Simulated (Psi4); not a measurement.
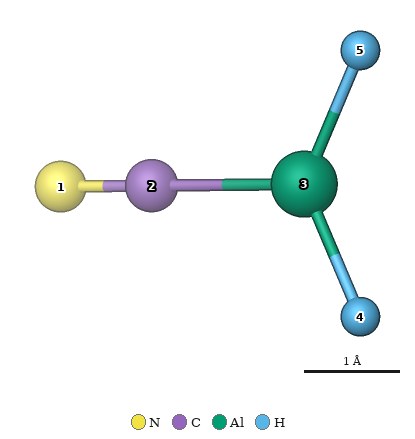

Figure 1. The structure as given in the input (ball-and-stick view, seen at a tilt; atoms are numbered from 1 in the order of the input). Sticks mark near contacts.

# CH₂AlN: single-point calculation

- system: CH₂AlN, SMILES N#[C][AlH2]
- method: PBE0/def2-SVP, RKS (Psi4 1.11)

The geometry comes from this level: PBE0-D4/def2-TZVP.

**Input file (job.inp)**
```
memory 1600 mb

molecule {
  0 1
  N      1.382300    -1.346000     1.394200
  C      0.714200    -0.698000     0.711800
  Al    -0.407200     0.390000    -0.434600
  H     -1.629700    -0.322900    -1.120200
  H     -0.009700     1.903200    -0.592600
  units angstrom
  symmetry c1
}

set basis def2-SVP
set puream true
set e_convergence 1e-09
set d_convergence 1e-08
set scf_type pk
set dft_radial_points 99
set dft_spherical_points 590

e = energy('pbe0')
```

Launch command:
```bash
psi4 job.inp job.out -n 1
```

**Output**
```
Psi4 1.11 release

   => Loading Basis Set <=

    Name: DEF2-SVP
    Role: ORBITAL
    Keyword: BASIS

         ---------------------------------------------------------
                                   SCF
                              RKS Reference
                        1 Threads,   1525 MiB Core
         ---------------------------------------------------------

  ==> Geometry <==

    Molecular point group: c1
    Full point group: C1

    Geometry (in Angstrom), charge = 0, multiplicity = 1:

       Center              X                  Y                   Z               Mass
    ------------   -----------------  -----------------  -----------------  -----------------
         N            1.104342448041    -1.071298190028     1.128522969997    14.003074004430
         C            0.436242448041    -0.423298190028     0.446122969997    12.000000000000
         AL          -0.685157551959     0.664701809972    -0.700277030003    26.981538530000
         H           -1.907657551959    -0.048198190028    -1.385877030003     1.007825032230
         H           -0.287657551959     2.177901809972    -0.858277030003     1.007825032230

  Running in c1 symmetry.

  Rotational constants: A =      4.25710  B =      0.16386  C =      0.15779 [cm^-1]
  Rotational constants: A = 127624.57772  B =   4912.52526  C =   4730.44117 [MHz]
  Nuclear repulsion =   69.014155576228063

  Charge       = 0
  Multiplicity = 1
  Electrons    = 28
  Nalpha       = 14
  Nbeta        = 14

  ==> Algorithm <==

  SCF Algorithm Type is PK.
  DIIS enabled.
  MOM disabled.
  Fractional occupation disabled.
  Guess Type is SAD.
  Energy threshold   = 1.00e-09
  Density threshold  = 1.00e-08
  Integral threshold = 1.00e-12

  ==> Primary Basis <==

  Basis Set: DEF2-SVP
    Blend: DEF2-SVP
    Number of shells: 26
    Number of basis functions: 56
    Number of Cartesian functions: 59
    Spherical Harmonics?: true
    Max angular momentum: 2

  ==> DFT Potential <==

   => LibXC <=

    Version 7.1.2

   => Composite Functional: PBE0 <=

    PBE0 Hyb-GGA Exchange-Correlation Functional

    Deriv               =              1
    GGA                 =           TRUE
    Meta                =          FALSE

    Exchange Hybrid     =           TRUE
    MP2 Hybrid          =          FALSE

   => Exchange Functionals <=

    0.7500   Perdew, Burke & Ernzerhof

   => Exact (HF) Exchange <=

    0.2500               HF

   => Correlation Functionals <=

    1.0000   Perdew, Burke & Ernzerhof

   => LibXC Density Thresholds  <==

    XC_HYB_GGA_XC_PBEH:  1.00E-15

   => Molecular Quadrature <=

    Radial Scheme          =       TREUTLER
    Pruning Scheme         =           NONE
    Nuclear Scheme         =       TREUTLER

    Blocking Scheme        =         OCTREE
    BS radius alpha        =              1
    Pruning alpha          =              1
    Radial Points          =             99
    Spherical Points       =            590
    Total Points           =         280156
    Total Blocks           =           2071
    Max Points             =            256
    Max Functions          =             55
    Weights Tolerance      =       1.00E-15

  ==> Integral Setup <==

  Using in-core PK algorithm.
   Calculation information:
      Number of atoms:                   5
      Number of AO shells:              26
      Number of primitives:             52
      Number of atomic orbitals:        59
      Number of basis functions:        56

      Integral cutoff                 1.00e-12
      Number of threads:                 1

  Performing in-core PK
  Using 2548812 doubles for integral storage.
  We computed 57749 shell quartets total.
  Whereas there are 61776 unique shell quartets.

  ==> DiskJK: Disk-Based J/K Matrices <==

    J tasked:                  Yes
    K tasked:                  Yes
    wK tasked:                  No
    Memory [MiB]:              771
    Schwarz Cutoff:          1E-12

  Cached 100.0% of DFT collocation blocks in 0.364 [GiB].

  Minimum eigenvalue in the overlap matrix is 3.2785426539E-03.
  Reciprocal condition number of the overlap matrix is 8.2891489662E-04.
    Using symmetric orthogonalization.

  ==> Pre-Iterations <==

  SCF Guess: Superposition of Atomic Densities via on-the-fly atomic UHF (no occupation information).

   -------------------------
    Irrep   Nso     Nmo
   -------------------------
     A         56      56
   -------------------------
    Total      56      56
   -------------------------

  ==> Iterations <==

                        Total Energy        Delta E     RMS |[F,P]|

   @RKS iter SAD:  -335.30632243922497   -3.35306e+02   0.00000e+00
   @RKS iter   1:  -335.98354148328804   -6.77219e-01   7.27398e-03 DIIS/ADIIS
   @RKS iter   2:  -335.92876479442373    5.47767e-02   9.48395e-03 DIIS/ADIIS
   @RKS iter   3:  -336.06013113833728   -1.31366e-01   3.84686e-03 DIIS/ADIIS
   @RKS iter   4:  -336.08175536227469   -2.16242e-02   5.93226e-04 DIIS/ADIIS
   @RKS iter   5:  -336.08230347796649   -5.48116e-04   4.98033e-05 DIIS
   @RKS iter   6:  -336.08230864370887   -5.16574e-06   8.20725e-06 DIIS
   @RKS iter   7:  -336.08230875182852   -1.08120e-07   1.20112e-06 DIIS
   @RKS iter   8:  -336.08230875483781   -3.00929e-09   1.60492e-07 DIIS
   @RKS iter   9:  -336.08230875489022   -5.24096e-11   1.54173e-08 DIIS
   @RKS iter  10:  -336.08230875489096   -7.38964e-13   1.77787e-09 DIIS
  Energy and wave function converged.

  ==> Post-Iterations <==

   Electrons on quadrature grid:
      Ntotal   =   28.0000000885 ; deviation = 8.847e-08

    Orbital Energies [Eh]
    ---------------------

    Doubly Occupied:

       1A    -56.189401     2A    -14.399060     3A    -10.248524
       4A     -4.224092     5A     -2.761855     6A     -2.754158
       7A     -2.752090     8A     -0.920630     9A     -0.526112
      10A     -0.410125    11A     -0.371036    12A     -0.366087
      13A     -0.362397    14A     -0.337139

    Virtual:

      15A     -0.091955    16A      0.000088    17A      0.030373
      18A      0.038765    19A      0.053154    20A      0.087730
      21A      0.164098    22A      0.236400    23A      0.271423
      24A      0.304895    25A      0.383463    26A      0.445344
      27A      0.461698    28A      0.478133    29A      0.480714
      30A      0.589935    31A      0.596682    32A      0.614729
      33A      0.676433    34A      0.694437    35A      0.803990
      36A      0.819613    37A      0.884022    38A      0.897796
      39A      1.043963    40A      1.200840    41A      1.498262
      42A      1.501542    43A      1.561761    44A      1.617404
      45A      1.641503    46A      1.643341    47A      1.700666
      48A      1.740250    49A      1.998640    50A      2.145291
      51A      2.271067    52A      2.272940    53A      2.658914
      54A      2.878315    55A      2.895402    56A      3.340898

    Final Occupation by Irrep:
              A
    DOCC [    14 ]
    NA   [    14 ]
    NB   [    14 ]

  @RKS Final Energy:  -336.08230875489096

   => Energetics <=

    Nuclear Repulsion Energy =             69.0141555762280632
    One-Electron Energy =                -600.0394850928232700
    Two-Electron Energy =                 218.7086500887637044
    DFT Exchange-Correlation Energy =     -23.7656293270594610
    Empirical Dispersion Energy =           0.0000000000000000
    VV10 Nonlocal Energy =                  0.0000000000000000
    Total Energy =                       -336.0823087548909598

Computation Completed

Properties will be evaluated at   0.000000,   0.000000,   0.000000 [a0]

Properties computed using the SCF density matrix

 Multipole Moments:

 ------------------------------------------------------------------------------------
     Multipole            Electronic (a.u.)      Nuclear  (a.u.)        Total (a.u.)
 ------------------------------------------------------------------------------------

 L = 1.  Multiply by 2.5417464519 to convert [e a0] to [Debye]
 Dipole X            :          0.7019238           -1.4258200           -0.7238962
 Dipole Y            :         -0.6808318            1.3831863            0.7023546
 Dipole Z            :          0.7180197           -1.4576532           -0.7396335
 Magnitude           :                                                    1.2507539

 ------------------------------------------------------------------------------------

	total time  =          4 seconds =       0.07 minutes

    Psi4 run time: 0:00:04.23
```

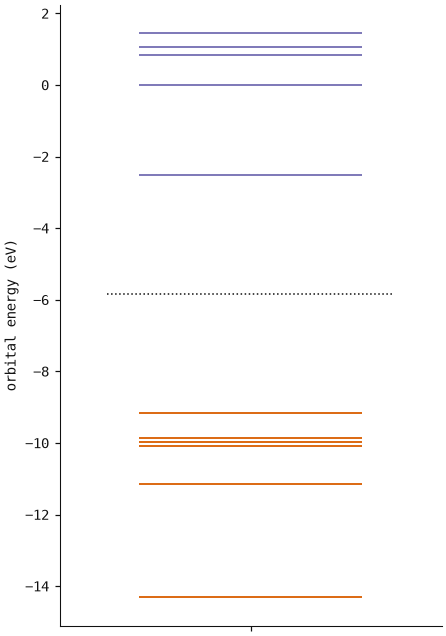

Figure 2. Orbital energies near the frontier; the dotted line parts filled from empty levels, and levels within 0.02 eV of each other stand side by side. Highest filled −9.17 eV, lowest empty −2.50 eV, 6.67 eV apart.

**Key numbers**

| quantity | value |
| --- | --- |
| outcome | converged |
| total energy | −336.082309 hartree |
| basis functions | 56 |
| HOMO | −9.17 eV |
| LUMO | −2.50 eV |
| dipole moment | 3.18 D |
| hardware | 1 thread of INTEL XEON PLATINUM @ 2.30GHz (Emerald Rapids), 24 GiB of memory available, shared host |
| wall time | 5.1 s |
| peak memory | 0.61 GiB |
